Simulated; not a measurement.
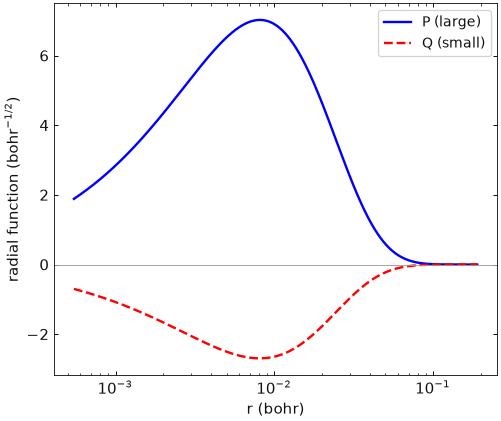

System: the uranium ion U⁸⁹⁺, configuration [He] 2s1. All numbers are computed, not measured: Dirac Kohn-Sham, PBE, spin-unpolarised, spherical densities, finite nucleus (the in-house radial solver).

The plot shows the large and small radial components of the 1s1/2 spinor.

What does the plot show?

Answer. The spinor has κ = −1: the large component has l = 0 and 0 radial nodes, the small one has l = 1. The small component carries 13 % of the norm; ⟨r⟩ = 0.0136 bohr and the eigenvalue is −128.8 keV.

The run behind this took 0.04 s (wall time) on one thread of Arm Neoverse N1. The host was shared with other jobs, which can slow a run.
